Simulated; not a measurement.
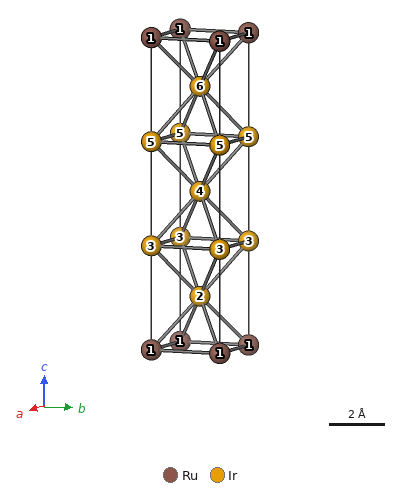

Fig. 1: The structure (ball-and-stick view of the cell of the calculation, seen slightly off an axis; atoms are numbered from 1 in the order of the input). An atom can appear more than once, as a periodic image. Near neighbours in the periodic cell (some may lie outside the picture): Ru has 8 Ir at 2.71 Å and 4 Ru at 2.73 Å; Ir has 8 Ir at 2.73 to 2.75 Å and 4 Ru at 2.71 Å; Ir has 12 Ir at 2.73 to 2.75 Å.

## Run report: Ir5Ru, phonon calculation

Ir5Ru (6 atoms in the cell), computed with DFT PBE, scalar-relativistic, plane waves, PAW, no spin polarisation.

The structure was made by a generator, so it may or may not be a known phase. Figures and captions count atoms from 1; the log counts them from 0 in places.

The input:
```yaml
crystal:
  lattice:
    - [2.7304643809, 0.0, 0.0]
    - [0.0, 2.7304643809, 0.0]
    - [0.0, 0.0, 11.5909817262]
  atoms:
    - { symbol: Ru, position: [0.0, 0.0, 0.0] }
    - { symbol: Ir, position: [0.5, 0.5, 0.1638156985] }
    - { symbol: Ir, position: [0.0, 0.0, 0.3331854523] }
    - { symbol: Ir, position: [0.5, 0.5, 0.5] }
    - { symbol: Ir, position: [0.0, 0.0, 0.6668145477] }
    - { symbol: Ir, position: [0.5, 0.5, 0.8361843015] }
basis:
  ecutwfc: 420
kpoints:
  mp_grid: { grid: [14, 14, 4] }
hamiltonian:
  xc: pbe
scf:
  occupations: { method: fermi_dirac, width: 0.15 }
output:
  eigenvalues: true
phonons:
  method: dfpt
  eigenvectors: true
```

Machine: 1 thread of Arm Neoverse N1, 24 GiB of memory available, shared host.

Command:
```bash
dft run input.yaml --threads 1 --pin off --max-ram 2560MiB --backend cpu --events-out ev --progress --plain --runs-dir out
```

The program's output:
```
band count auto-derived: 62 (N_el = 101.0; filled up to band 51; 61 by the electrons, moments and atoms)
zone centre: on kpoints.mp_grid the ground state, and the responses unless they are solved on pairs of k-points, stand on 192 of the mesh's 784 k-points, reduced under 4 symmetry operations, with k and −k counted as one. Each operation leaves every solved displacement unchanged or reverses it
Engine: dft, aarch64-unknown-linux-gnu
Pseudopotentials: kind: paw
Pseudopotential: Ru, paw, valence charge 16, recommended cutoff 420 eV (normal), Ru.paw
Pseudopotential: Ir, paw, valence charge 17, recommended cutoff 420 eV (normal), Ir.paw
Functional definition: PBE
  parameter kappa = 0.804
  parameter beta = 0.06672455060314922
  exchange = pbe_x(kappa = kappa, mu = beta*pi^2/3)
  correlation = pbe_c(beta = beta)
Crystal: 6 atoms, lattice volume = 86.416 Å³
Basis set: ecut = 420 eV, 1707 PW (Γ), exchange–correlation on 40×40×160 points (8 copies of the dense FFT grid, shifted against one another)
Bands: 62, of which v1, the nominal top of the filled ones, is band 51 counted from 1 (50 counted from 0)
Symmetry: 16 space group operations
k-points: 192 of 784 (irreducible under 4 space group operations, time reversal used)
Non-local potential: Ru, projectors of the file, l = 0: 3, l = 1: 2, l = 2: 2, l = 3: 1
Non-local potential: Ir, projectors of the file, l = 0: 3, l = 1: 2, l = 2: 2, l = 3: 1
PAW form: soft (Blöchl's): semilocal exchange-correlation on the pseudo side does not see the compensation charge
PAW one-centre angular grid: Ru, 590 points (default); XC on 64 Gauss nodes
PAW one-centre angular grid: Ir, 590 points (default); XC on 64 Gauss nodes
Initial density: superposition of atomic densities (neutral atoms: chi_scale 0, normalization atom), corrected by the library's trained network
Initial wavefunctions: pseudopotential atomic-orbital guess
Functional: x = pbe(κ = 0.804, μ = 0.2195149727645171), c = pbe(β = 0.06672455060314922)
SCF iter   1: F=—  HF=-65555.553156 eV  |F-HF|=—  |Δ(HF+E_count)|=         —  Δρ=1.29e-2  dr2=1.30e0  ethr=1.77e-3  ⟨swp⟩=5.3  Hψ=37475  notcnv=0  defer=16
preconditioner: auto → Kerker (q_TF=auto, 2.800 Å⁻¹)  [metal: Δε(μ)=0.010 eV  Ē_g=7.140 eV  σ=0.150 eV  W_gap=0.02  n_scr=30 (ndim 8)  ℏωp=29.1 eV  f_vac=0.000  D(μ)=5.95/eV (n_scr^D=68)]
SCF iter   2: F=—  HF=-65555.542072 eV  |F-HF|=—  |Δ(HF+E_count)|=   1.11e-2  Δρ=6.62e-3  dr2=4.59e-1  ethr=1.28e-3  ⟨swp⟩=1.0  Hψ=13824  notcnv=0  defer=17
SCF iter   3: F=—  HF=-65555.534079 eV  |F-HF|=—  |Δ(HF+E_count)|=   7.99e-3  Δρ=1.00e-3  dr2=1.70e-2  ethr=4.54e-4  ⟨swp⟩=1.0  Hψ=11830  notcnv=0  defer=17
SCF iter   4: F=—  HF=-65555.533233 eV  |F-HF|=—  |Δ(HF+E_count)|=   8.47e-4  Δρ=2.80e-4  dr2=7.14e-4  ethr=1.68e-5  ⟨swp⟩=1.0  Hψ=11830  notcnv=0  defer=17
SCF iter   5: F=—  HF=-65555.533219 eV  |F-HF|=—  |Δ(HF+E_count)|=   1.35e-5  Δρ=9.66e-5  dr2=1.46e-5  ethr=7.07e-7  ⟨swp⟩=1.2  Hψ=11916  notcnv=0  defer=17
SCF iter   6: F=—  HF=-65555.533219 eV  |F-HF|=—  |Δ(HF+E_count)|=   4.37e-7  Δρ=1.81e-5  dr2=4.27e-7  ethr=1.44e-8  ⟨swp⟩=2.1  Hψ=20086  notcnv=0  defer=17
SCF iter   7: F=—  HF=-65555.533217 eV  |F-HF|=—  |Δ(HF+E_count)|=   2.16e-6  Δρ=5.14e-6  dr2=5.88e-8  ethr=4.23e-10  ⟨swp⟩=2.0  Hψ=16542  notcnv=0  defer=17
SCF iter   8: F=—  HF=-65555.533217 eV  |F-HF|=—  |Δ(HF+E_count)|=   4.98e-9  Δρ=1.17e-6  dr2=8.58e-9  ethr=5.82e-11  ⟨swp⟩=1.1  Hψ=11884  notcnv=0  defer=17
SCF iter   9: F=—  HF=-65555.533217 eV  |F-HF|=—  |Δ(HF+E_count)|=  1.89e-10  Δρ=2.49e-7  dr2=1.06e-10  ethr=8.50e-12  ⟨swp⟩=1.0  Hψ=11831  notcnv=0  defer=17
SCF iter  10: F=-65555.533217 eV  HF=-65555.533217 eV  |F-HF|=0.00e0  |Δ(HF+E_count)|=  2.91e-11  Δρ=5.73e-8  dr2=3.67e-12  ethr=1.00e-12  ⟨swp⟩=6.7  Hψ=49845  notcnv=0
the search or the solves at the SCF's close seem to have found levels that the self-consistency loop had missed (the run counts 2). By its estimate they hold under 1e-12 electrons; where the run keeps them, the occupations were computed again with them
SCF 1 converged in 10 iterations: F = -65555.533217 eV  dr2 = 3.67e-12
  greatest PAW one-centre occupation: 1.000 electrons in one spin orbital (limit 2), on the Ir atom at site 5 (counted from 0), in its partial waves of l = 0
```

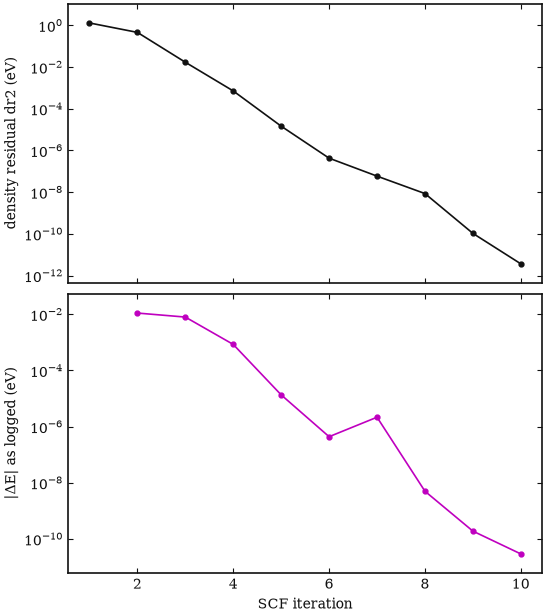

Fig. 2: Convergence of the self-consistent field: density residual dr2 and size of the energy change against the SCF iteration. The residual falls at every step.

```
DFPT response loops at Γ: preconditioner auto → Kerker (q_TF=auto, 2.800 Å⁻¹) (partly filled bands, converged f_vac=0.000); β = 1.00, the filter's whole step (`scf.mixing.beta` (0.50) is not read by the response loops under this deck's `scf.mixing.preconditioner`; to damp them name `kerker` or `kerker_dos`, under which they read `scf.mixing.beta`, and type it under 1.00, their step now; both keys bind the ground state too); Broyden in place of MSR1
the run's response loops start from zero, take more passes and end by a threshold: the memory limit or budget leaves too little room for the subspace of the ground state's own states beside the solves, or none could be made (phonons.method)
SCF converged after 10 iterations
Free energy (F): -65555.533217 eV
Harris-Foulkes:  -65555.533217 eV  (|F-HF|=0.00e0)
Internal energy: -65555.093710 eV  (E = F + TS)
E sigma→0 (E₀):  -65555.313463 eV
Entropy (-TS):   -0.439507 eV (-73.251 meV/atom)
Fermi energy:    24.632835 eV
--- Per-component energies (eV) ---
  E_band       = -533.349030
  E_kinetic    = 3625.006131
  E_local      = -6745.398897  (includes V_loc(G=0)·N_el)
  E_nonlocal   = 706.023422
  E_hartree    = 2499.902047
  E_xc         = -1529.401546
  E_vxc        = -1738.402892  (∫ρ·V_xc dr)
  E_paw        = -49577.324341  (= ΣΔE_a)
  E_vpaw       = -1380.381008  (= ΣTr[D̂ρ^β])
  E_aug_tail   = 0.000108  (compensation charges beyond the density's cutoff)
  E_ewald      = -14533.900633
  E_smearing   = -0.439507  (= −TS)
  E_closure    = -0.000000  (closes the sum)
  Σ components = -65555.533217   (vs F -65555.533217, Δ=0.00e0)
--- Band table (eV; the first three rows and the last of 192) ---
  k-point 0: bands = ["-68.1449", "-68.0496", "-68.0431", "-68.0049", "-68.0036", "-48.4775", "-25.2667", "-25.0852", "-24.9452", "-24.8785", "-24.8785", "-24.7671", "-24.7671", "-24.7541", "-24.7259", "-24.7259", "-24.6606", "-24.6410", "-24.6410", "-24.6175", "-24.6175", "-18.4756", "-18.2060", "-18.2060", "14.0777", "15.4399", "16.0514", "17.1106", "17.4822", "17.7087", "18.2522", "18.3480", "18.5629", "19.8855", "20.2523", "21.0836", "21.0836", "21.3032", "21.9409", "21.9409", "22.0874", "22.0874", "22.3241", "22.5380", "22.8836", "23.0135", "23.6486", "23.8164", "24.0974", "24.1463", "24.2582", "24.2582", "24.4447", "24.4447", "25.0117", "25.1521", "25.6829", "26.2273", "26.2273", "26.6810", "35.4015", "36.3304"]
  k-point 1: bands = ["-68.1449", "-68.0496", "-68.0431", "-68.0050", "-68.0036", "-48.4775", "-25.2664", "-25.0867", "-24.9429", "-24.8785", "-24.8785", "-24.7674", "-24.7674", "-24.7563", "-24.7254", "-24.7254", "-24.6596", "-24.6415", "-24.6415", "-24.6172", "-24.6172", "-18.4756", "-18.2060", "-18.2060", "14.1410", "15.1261", "16.4430", "17.1270", "17.3828", "17.7359", "18.1810", "18.2140", "18.7969", "19.6304", "20.4559", "21.1270", "21.1270", "21.2602", "21.6486", "21.6486", "22.0288", "22.1814", "22.4856", "22.4856", "22.9545", "23.6512", "23.6694", "23.6783", "23.6783", "23.9503", "24.0693", "24.3342", "24.8357", "25.0231", "25.0231", "25.2936", "25.6560", "26.0703", "26.0703", "26.2566", "35.9403", "36.5851"]
  k-point 2: bands = ["-68.1449", "-68.0496", "-68.0431", "-68.0050", "-68.0036", "-48.4775", "-25.2662", "-25.0881", "-24.9406", "-24.8785", "-24.8785", "-24.7677", "-24.7677", "-24.7584", "-24.7250", "-24.7250", "-24.6586", "-24.6419", "-24.6419", "-24.6169", "-24.6169", "-18.4756", "-18.2060", "-18.2060", "14.2279", "14.8933", "16.8337", "17.1250", "17.2083", "17.7732", "18.0720", "18.1635", "19.0466", "19.3605", "20.6015", "21.1959", "21.1959", "21.2062", "21.4755", "21.4755", "21.8134", "22.0133", "22.9546", "22.9546", "23.1390", "23.1390", "23.1504", "23.5999", "23.7000", "23.8692", "24.5164", "24.6475", "25.0839", "25.3738", "25.3885", "25.5311", "25.5311", "25.6175", "25.7275", "25.7275", "36.9934", "37.1453"]
  k-point 191: bands = ["-68.0967", "-68.0000", "-68.0000", "-67.9737", "-67.9736", "-48.3826", "-25.2854", "-25.2854", "-25.1530", "-25.1530", "-25.0774", "-25.0774", "-24.9607", "-24.9607", "-24.9551", "-24.9097", "-24.9097", "-24.8659", "-24.8625", "-24.8185", "-24.8143", "-18.6207", "-18.6207", "-18.3887", "17.3351", "17.3582", "17.6502", "17.7564", "17.8774", "17.8774", "18.2317", "18.2317", "18.7015", "19.0842", "20.0823", "20.0823", "20.3010", "20.3010", "23.0153", "23.2210", "24.0156", "24.0156", "24.0491", "24.0491", "24.9982", "25.0145", "25.1519", "25.3182", "26.1037", "26.1939", "26.1966", "26.2267", "26.2298", "26.3817", "28.8736", "28.8736", "29.1021", "29.1021", "32.7744", "33.0180", "33.5499", "33.5499"]
--- Phonons (Γ-DFPT): 8 representative perturbations + reference, on 192 of 784 k-points (Σ response iterations 68) ---
  k mesh reduced under 4 symmetry operations, with k and −k counted as one. Each operation leaves every solved displacement unchanged or reverses it
  ASR residual: 1.278e-3 → 0.000e0 eV/Å²; symmetrization residual: 7.100e-5 eV/Å²
  ASR residual per site (eV/Å²): 1.28e-3 6.15e-4 6.28e-4 6.18e-4 6.28e-4 6.15e-4
  Γ frequencies (cm⁻¹): 0.00 0.00 0.00 87.51 87.51 88.83 88.83 120.91 120.91 133.14 133.14 133.60 138.27 156.19 156.19 176.51 178.43 212.77
  non-analytic LO–TO correction: not included (Born effective charges unavailable; polar crystals: no LO–TO splitting at Γ)
```

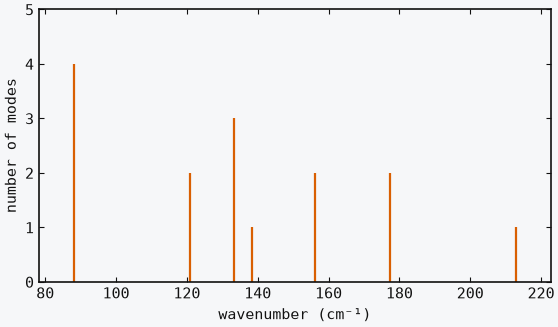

Fig. 3: Optical phonons at the zone centre (no LO–TO term); neighbouring modes closer than 3 cm⁻¹ are counted in one stick. 15 modes from 88 to 213 cm⁻¹, none imaginary.

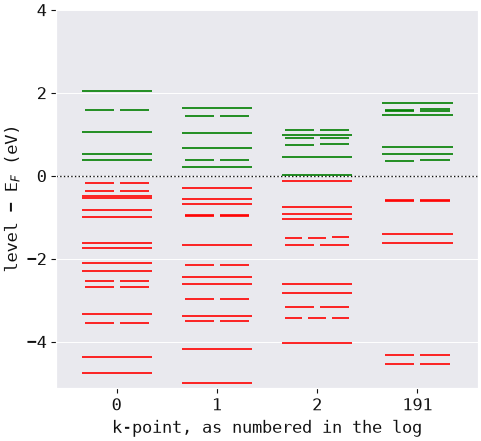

Fig. 4: Kohn–Sham levels near the Fermi level (dotted) at the few k-points that the log prints; levels within 0.02 eV of each other stand side by side. The system is metallic on the full mesh.

Key numbers:

- outcome: converged
- space group (tolerance 0.01 Å): P4/mmm (123)
- electrons treated: 101
- free energy: −65555.5332 eV
- Fermi energy: 24.633 eV
- gap on the k-point mesh: none (metallic)
- wall time: 60 min
- peak memory: 2.2 GiB

Remarks:

Results for this metal are sensitive to the k-point mesh. Spin–orbit coupling is left out, which matters for Ir.
